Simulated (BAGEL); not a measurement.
# C2F6 (hexafluoroethane): B3LYP/6-31G(d) (density fitting with cc-pvqz-jkfit, spherical functions)

Aim: the energy change on altering one bond length of C2F6 (hexafluoroethane) at B3LYP/6-31G* (density fitting with cc-pvqz-jkfit, spherical functions), from 2 runs. 

The results are computed with BAGEL 1.2.2.

2 further runs of the same task are left out: 2 that didn't finish.

## (1) The molecule

C2F6 has 8 atoms, charge 0, and is taken as a singlet. SMILES: `FC(F)(F)C(F)(F)F`. Geometry: relaxed at PBE0-D4/def2-TZVP.

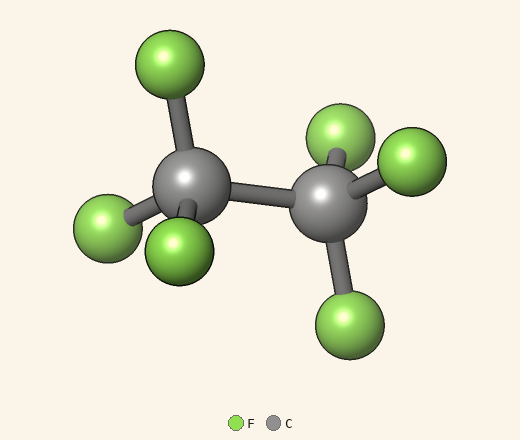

The structure, seen from a chosen angle (fluorine green, carbon grey).

## (2) A single-point energy at B3LYP/6-31G(d) (density fitting with cc-pvqz-jkfit, spherical functions)

The input, job.json:

```json
{ "bagel" : [

{
  "title" : "molecule",
  "basis" : "6-31gs.json",
  "df_basis" : "cc-pvqz-jkfit",
  "angstrom" : "true",
  "geometry" : [
    { "atom" : "F", "xyz" : [       1.065570,      -0.767260,       1.152000 ] },
    { "atom" : "C", "xyz" : [       0.662650,      -0.397300,      -0.054910 ] },
    { "atom" : "F", "xyz" : [       1.596070,       0.361280,      -0.610920 ] },
    { "atom" : "F", "xyz" : [       0.478560,      -1.476610,      -0.801220 ] },
    { "atom" : "C", "xyz" : [      -0.662670,       0.397270,       0.054890 ] },
    { "atom" : "F", "xyz" : [      -0.477000,       1.479670,       0.796360 ] },
    { "atom" : "F", "xyz" : [      -1.068680,       0.762200,      -1.152500 ] },
    { "atom" : "F", "xyz" : [      -1.594500,      -0.359250,       0.616310 ] }
  ]
},

{
  "title" : "ks",
  "xc_func" : "b3lyp"
},

{
  "title" : "print",
  "file" : "orbitals.molden",
  "orbitals" : "true"
}

]}
```

The basis set 6-31G* is read from a file made from the Basis Set Exchange's data (not shown).

Run with:

```
$ BAGEL_NUM_THREADS=1 BAGEL job.json > job.out
```

The program printed:

```text
* using 1 threads per process

  ===============================================================
  ===============================================================

  *** Geometry ***

  { "atom" : "F", "xyz" : [      2.013635,     -1.449911,      2.176964 ] },
  { "atom" : "C", "xyz" : [      1.252227,     -0.750788,     -0.103765 ] },
  { "atom" : "F", "xyz" : [      3.016135,      0.682720,     -1.154471 ] },
  { "atom" : "F", "xyz" : [      0.904347,     -2.790388,     -1.514086 ] },
  { "atom" : "C", "xyz" : [     -1.252265,      0.750731,      0.103727 ] },
  { "atom" : "F", "xyz" : [     -0.901399,      2.796171,      1.504902 ] },
  { "atom" : "F", "xyz" : [     -2.019513,      1.440349,     -2.177909 ] },
  { "atom" : "F", "xyz" : [     -3.013168,     -0.678884,      1.164657 ] },

  Number of auxiliary basis functions:      848

  Since a DF basis is specified, we compute 2- and 3-index integrals:
    o Being stored without compression. Storage requirement is 0.085 GB

  Number of basis functions:      112
  Number of electrons      :       66

    * METHOD: MOLECULE                             1.16

  *** Kohn-Sham DFT ***

    * Removing 17414 points whose weight is below 1.00e-10
    * Grid points: 101834

  === Nuclear Repulsion ===
   464.0424118591

       - DIIS with orbital gradients will be used.

  === KS iteration (b3lyp / 6-31gs.json) ===
      0       -625.87214443          0.13300579           1.16
      1       -648.34957743          0.18701377           1.02
      2       -638.90614480          0.18048874           1.02
      3       -669.98090998          0.08030930           1.06
      4       -674.98753995          0.01627896           1.06
      5       -675.24176323          0.00265241           0.95
      6       -675.24670529          0.00100116           0.93
      7       -675.24739072          0.00044793           0.99
      8       -675.24753265          0.00012907           1.18
      9       -675.24754247          0.00005991           0.96
     10       -675.24754542          0.00000950           1.02
     11       -675.24754547          0.00000491           0.91
     12       -675.24754548          0.00000192           0.77
     13       -675.24754549          0.00000079           1.04
     14       -675.24754549          0.00000012           0.93
     15       -675.24754549          0.00000005           1.06
     16       -675.24754549          0.00000003           1.03
     17       -675.24754549          0.00000001           0.97
    * SCF iteration converged.

    * Permanent dipole moment:
           (    0.000051,     0.000072,     0.000061) a.u.

    * METHOD: KS                                  18.78

    * METHOD: PRINT                                0.02

  ===============================================================
```

Wall time 22 s (1 thread of Intel Xeon 6975P-C (Granite Rapids), shared host); peak memory 0.6 GiB.

## (3) The distorted shape

The input, job.json:

```json
{ "bagel" : [

{
  "title" : "molecule",
  "basis" : "6-31gs.json",
  "df_basis" : "cc-pvqz-jkfit",
  "angstrom" : "true",
  "geometry" : [
    { "atom" : "F", "xyz" : [    1.157617,   -0.227594,    1.525163 ] },
    { "atom" : "C", "xyz" : [    0.754697,    0.142366,    0.318253 ] },
    { "atom" : "F", "xyz" : [    1.688117,    0.900946,   -0.237757 ] },
    { "atom" : "F", "xyz" : [    0.478560,   -1.476610,   -0.801220 ] },
    { "atom" : "C", "xyz" : [   -0.570623,    0.936936,    0.428053 ] },
    { "atom" : "F", "xyz" : [   -0.384953,    2.019336,    1.169523 ] },
    { "atom" : "F", "xyz" : [   -0.976633,    1.301866,   -0.779337 ] },
    { "atom" : "F", "xyz" : [   -1.502453,    0.180416,    0.989473 ] }
  ]
},
{ "title" : "ks", "xc_func" : "b3lyp" },
{ "title" : "print", "file" : "orbitals.molden", "orbitals" : "true" }

]}
```

The basis set 6-31G* is read from a file made from the Basis Set Exchange's data (not shown).

Run with:

```
$ BAGEL_NUM_THREADS=1 BAGEL job.json > job.out
```

The program printed:

```text
* using 1 threads per process

  ===============================================================
  ===============================================================

  *** Geometry ***

  { "atom" : "F", "xyz" : [      2.187579,     -0.430090,      2.882140 ] },
  { "atom" : "C", "xyz" : [      1.426171,      0.269033,      0.601411 ] },
  { "atom" : "F", "xyz" : [      3.190079,      1.702541,     -0.449296 ] },
  { "atom" : "F", "xyz" : [      0.904347,     -2.790388,     -1.514086 ] },
  { "atom" : "C", "xyz" : [     -1.078321,      1.770552,      0.808903 ] },
  { "atom" : "F", "xyz" : [     -0.727456,      3.815992,      2.210078 ] },
  { "atom" : "F", "xyz" : [     -1.845569,      2.460170,     -1.472733 ] },
  { "atom" : "F", "xyz" : [     -2.839225,      0.340937,      1.869833 ] },

  Number of auxiliary basis functions:      848

  Since a DF basis is specified, we compute 2- and 3-index integrals:
    o Being stored without compression. Storage requirement is 0.085 GB

  Number of basis functions:      112
  Number of electrons      :       66

    * METHOD: MOLECULE                             0.91

  *** Kohn-Sham DFT ***

    * Removing 16487 points whose weight is below 1.00e-10
    * Grid points: 102761

  === Nuclear Repulsion ===
   440.5641253461

       - DIIS with orbital gradients will be used.

  === KS iteration (b3lyp / 6-31gs.json) ===
      0       -603.41407612          0.12406843           1.07
      1       -454.60307844          0.15781630           0.97
      2       -456.98930360          0.16893626           1.07
      3       -607.32849834          0.16080253           1.04
      4       -637.39983573          0.10171298           1.00
      5       -622.86432711          0.15717207           1.00
      6       -643.69942177          0.13468287           1.05
      7       -488.44520625          0.17449631           1.01
      8       -672.65338799          0.04680888           0.76
      9       -660.01462610          0.07455690           0.76
     10       -674.60750355          0.02367590           0.87
     11       -674.93702142          0.01393597           0.89
     12       -675.09134796          0.00702447           0.94
     13       -675.13780766          0.00217944           1.01
     14       -675.13190863          0.00299265           0.94
     15       -675.14182233          0.00037958           0.91
     16       -675.14193230          0.00017103           0.99
     17       -675.14194831          0.00010611           1.05
     18       -675.14195507          0.00004643           0.94
     19       -675.14195606          0.00002812           0.98
     20       -675.14195656          0.00000567           1.00
     21       -675.14195652          0.00000844           1.04
     22       -675.14195660          0.00000058           1.05
     23       -675.14195660          0.00000044           1.06
     24       -675.14195660          0.00000015           0.99
     25       -675.14195660          0.00000014           1.00
     26       -675.14195660          0.00000005           1.09
     27       -675.14195660          0.00000003           1.06
     28       -675.14195660          0.00000001           1.04
     29       -675.14195660          0.00000000           1.01
    * SCF iteration converged.

    * Permanent dipole moment:
           (   -0.124445,    -0.805920,    -0.553277) a.u.

    * METHOD: KS                                  30.35

    * METHOD: PRINT                                0.02

  ===============================================================
```

Wall time 33 s (1 thread of Intel Xeon 6975P-C (Granite Rapids), shared host); peak memory 0.61 GiB.

## (4) Summary of results

At B3LYP/6-31G* (density fitting with cc-pvqz-jkfit, spherical functions):

```
                                                         quantity          value
                                        first shape: total energy  -675.24755 Eh
                                       first shape: dipole moment         0.00 D
                                         first shape: HOMO energy      -10.43 eV
                                         first shape: LUMO energy        2.72 eV
                                       first shape: HOMO–LUMO gap       13.15 eV
                                    distorted shape: total energy  -675.14196 Eh
                                   distorted shape: dipole moment         2.50 D
                                     distorted shape: HOMO energy       -9.39 eV
                                     distorted shape: LUMO energy       -3.60 eV
                                   distorted shape: HOMO–LUMO gap        5.79 eV
energy change with the C2–F4 bond stretched from 1.325 to 1.988 Å       2.873 eV
```

**Reading.** With the C2–F4 bond stretched from 1.325 to 1.988 Å the energy rises by 2.87 eV (66 kcal/mol). The first shape isn't relaxed at this level, so the change isn't measured from a minimum.
